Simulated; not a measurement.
# Calculations on CH₅Al

### Relaxation

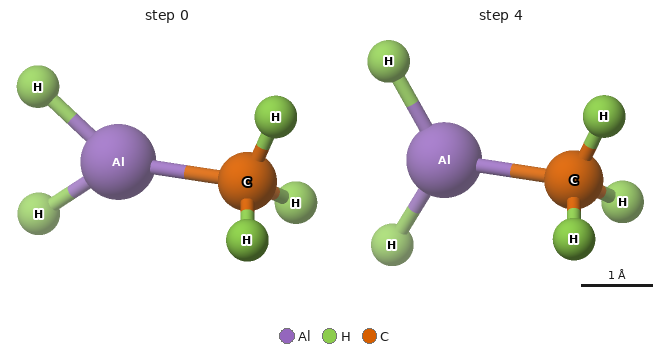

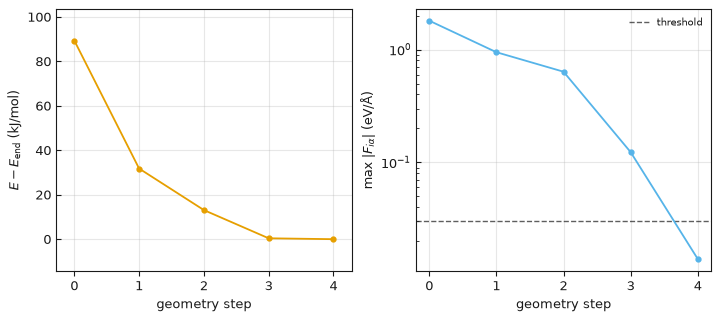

First and last geometry of a relaxation of CH$_{5}$Al, with the history of the run. The picture is a ball-and-stick view, seen from a free direction.

The run was meant to prepare an end point of a later path (reaction) calculation, from a guessed geometry; whether the relaxed structure still is that end point isn't judged here.

Computed with RKS PBE-D4/cc-pVDZ.

Input
```yaml
crystal:
  periodic: [false, false, false]
  atoms:
    - { symbol: Al, position_ang: [0.125415, 0.000814, 0.06596] }
    - { symbol: H, position_ang: [0.687034, -0.000974, 1.516011] }
    - { symbol: H, position_ang: [1.665352, -0.001001, -0.147447] }
    - { symbol: C, position_ang: [-1.574989, 0.002001, -0.923289] }
    - { symbol: H, position_ang: [-2.151605, -0.917342, -0.687805] }
    - { symbol: H, position_ang: [-2.198628, 0.866709, -0.613613] }
    - { symbol: H, position_ang: [-1.41908, 0.049793, -2.019417] }
basis:
  gaussian: { orbitals: cc-pVDZ }
hamiltonian:
  xc: pbe
  dispersion: d4
relax:
  f_tol: 0.03
  max_steps: 50
```

Command:
```bash
dft run input.yaml --threads 1 --pin off --max-ram 2048MiB --backend cpu --events-out ev --progress --plain --runs-dir out
```

Q: Did the run converge, and what did it change?

A: It converged. The energy falls by 89.4 kJ/mol in 4 geometry steps. Largest force component: 1.8 eV/Å at the start, 0.014 eV/Å at the end. The largest move after the best rigid fit is that of H2, 0.52 Å. Largest moves by element: H 0.52 Å, Al 0.13 Å, C 0.12 Å. Among the contacts that change: Al1–H2 1.555 → 1.612 Å, Al1–H3 1.555 → 1.611 Å, Al1–C4 1.967 → 1.975 Å. Bond angles that change, for instance: H2–Al1–H3 76.7° → 119.0°, H2–Al1–C4 141.4° → 119.4°, H3–Al1–C4 141.9° → 121.6°. Cost: 6.6 s on 1 thread of Arm Neoverse V1, on a shared host, peak memory 0.1 GiB.

### Relaxation

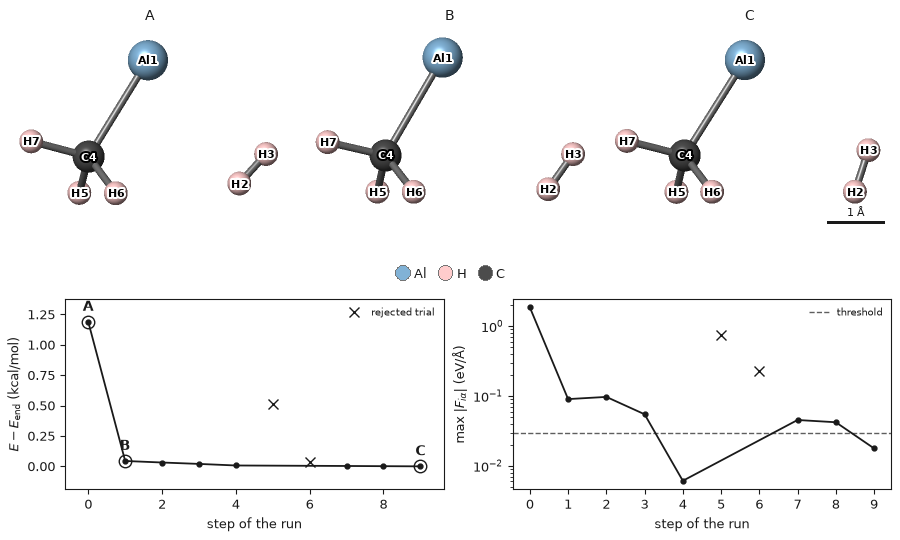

Frames of a relaxation of CH5Al, marked on the history of the run. The picture is a ball-and-stick view, seen at a tilt.

The run was meant to prepare an end point of a later path (reaction) calculation, from a guessed geometry; whether the relaxed structure still is that end point isn't judged here.

Theory: RKS PBE-D4/cc-pVDZ.

Input file:
```yaml
crystal:
  periodic: [false, false, false]
  atoms:
    - { symbol: Al, position_ang: [0.428689, 0.039609, -1.634947] }
    - { symbol: H, position_ang: [0.537936, -0.021093, 1.123397] }
    - { symbol: H, position_ang: [1.250467, -0.011149, 0.9998] }
    - { symbol: C, position_ang: [-1.471053, 0.004266, -0.920565] }
    - { symbol: H, position_ang: [-1.704113, -0.915721, -0.335617] }
    - { symbol: H, position_ang: [-1.71844, 0.874131, -0.268906] }
    - { symbol: H, position_ang: [-2.189986, 0.029957, -1.772763] }
basis:
  gaussian: { orbitals: cc-pVDZ }
hamiltonian:
  xc: pbe
  dispersion: d4
relax:
  f_tol: 0.03
  max_steps: 50
output:
  orbitals: {}
```

Run as
```bash
dft run input.yaml --threads 1 --pin off --max-ram 2048MiB --backend cpu --events-out ev --progress --plain --runs-dir out
```

Q: Describe the path.

A: The largest move after the best rigid fit is that of H2, 0.33 Å. Largest moves by element: H 0.33 Å, C 0.08 Å, Al 0.06 Å. Among the contacts that change: H2–H3 0.723 → 0.773 Å, Al1–C4 2.030 → 2.026 Å. After 7 accepted moves (9 points after the start) the energy has fallen by 1.19 kcal/mol. The largest force component goes from 1.9 to 0.018 eV/Å. The line search rejected the trial steps at points 5, 6 of the run, counted from 0. The forces were under the threshold at step 4 (counted from 0), but the run went on from there. Cost: 12 s on 1 thread of Arm Neoverse V1, with other jobs on the host, peak memory 0.1 GiB. From step 0 to 1: H2 moves most (0.19 Å), energy −1.14 kcal/mol. From step 1 to 9: H2 moves most (0.13 Å), energy −0.04 kcal/mol.

| step | E − E(0), kcal/mol | largest force component, eV/Å | note |
| --- | --- | --- | --- |
| 0 | 0.00 | 1.8638 |  |
| 1 | -1.14 | 0.0906 |  |
| 2 | -1.16 | 0.0974 |  |
| 3 | -1.17 | 0.0549 |  |
| 4 | -1.18 | 0.0061 |  |
| 5 | -0.68 | 0.7434 | rejected |
| 6 | -1.16 | 0.2304 | rejected |
| 7 | -1.19 | 0.0455 |  |
| 8 | -1.19 | 0.0423 |  |
| 9 | -1.19 | 0.0179 |  |

Limits of the set-up: the start holds two separate molecules, 2.8 Å apart at their closest, whose relative position is a soft coordinate.

### Path

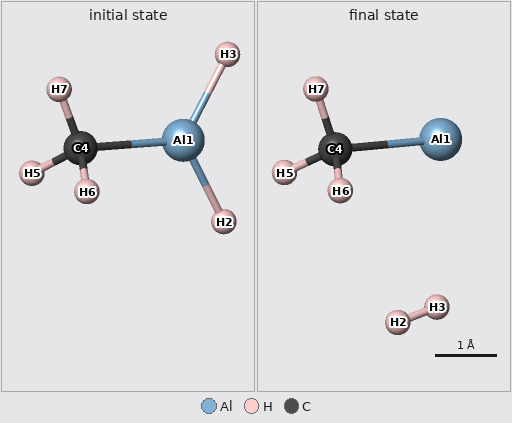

The two relaxed end points of a path for CH5Al. Style: ball-and-stick. Shown at a tilt.

All numbers below come from an electronic-structure code, RKS PBE-D4/cc-pVDZ.

Run with 5 movable images; climbing image; force threshold 0.05 eV/Å; iteration limit 60.

Start:
```xyz
7

Al    0.2378    0.0019    0.1217
H     0.2163   -0.0016    1.7334
H     1.6569   -0.0024   -0.6412
C    -1.4705    0.0037   -0.8704
H    -2.0542   -0.9118   -0.6275
H    -2.1048    0.8607   -0.5547
H    -1.3480    0.0495   -1.9710
```

End:
```xyz
7

Al    0.4777    0.0577   -1.5862
H     0.5476   -0.0417    1.5140
H     1.2144   -0.0182    1.1229
C    -1.4727    0.0080   -1.0419
H    -1.7359   -0.9120   -0.4698
H    -1.7645    0.8778   -0.4084
H    -2.1331    0.0283   -1.9402
```

### Predict the minimum-energy path and its barrier.

The highest point, image 3, lies 242.3 kJ/mol above the start and 132.0 kJ/mol above the end; the end is at +110.2 kJ/mol relative to the start. Breaking: Al1–H2 (1.61 → 1.87 at the top → 3.10 Å), Al1–H3 (1.61 → 1.61 at the top → 2.81 Å). Forming: H2–H3 (2.78 → 1.41 at the top → 0.77 Å). The band converged in 11 iterations. The largest component of the band force went from 3.3 to 0.046 eV/Å. The climbing image converged on the top of the path. Its vibrational analysis gives one imaginary mode (1150i cm⁻¹), as a transition state must have.

Energies of the converged images:

| image | path (Å) | E (kJ/mol) |
| --- | --- | --- |
| 0 | 0.00 | 0.0 |
| 1 | 0.63 | 18.3 |
| 2 | 1.27 | 116.6 |
| 3 | 1.90 | 242.3 |
| 4 | 2.38 | 153.9 |
| 5 | 2.87 | 113.8 |
| 6 | 3.35 | 110.2 |

The geometry at the top of the path:

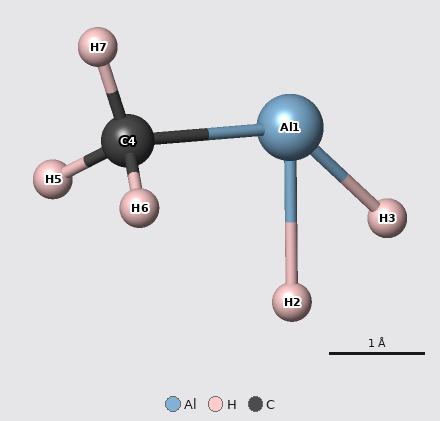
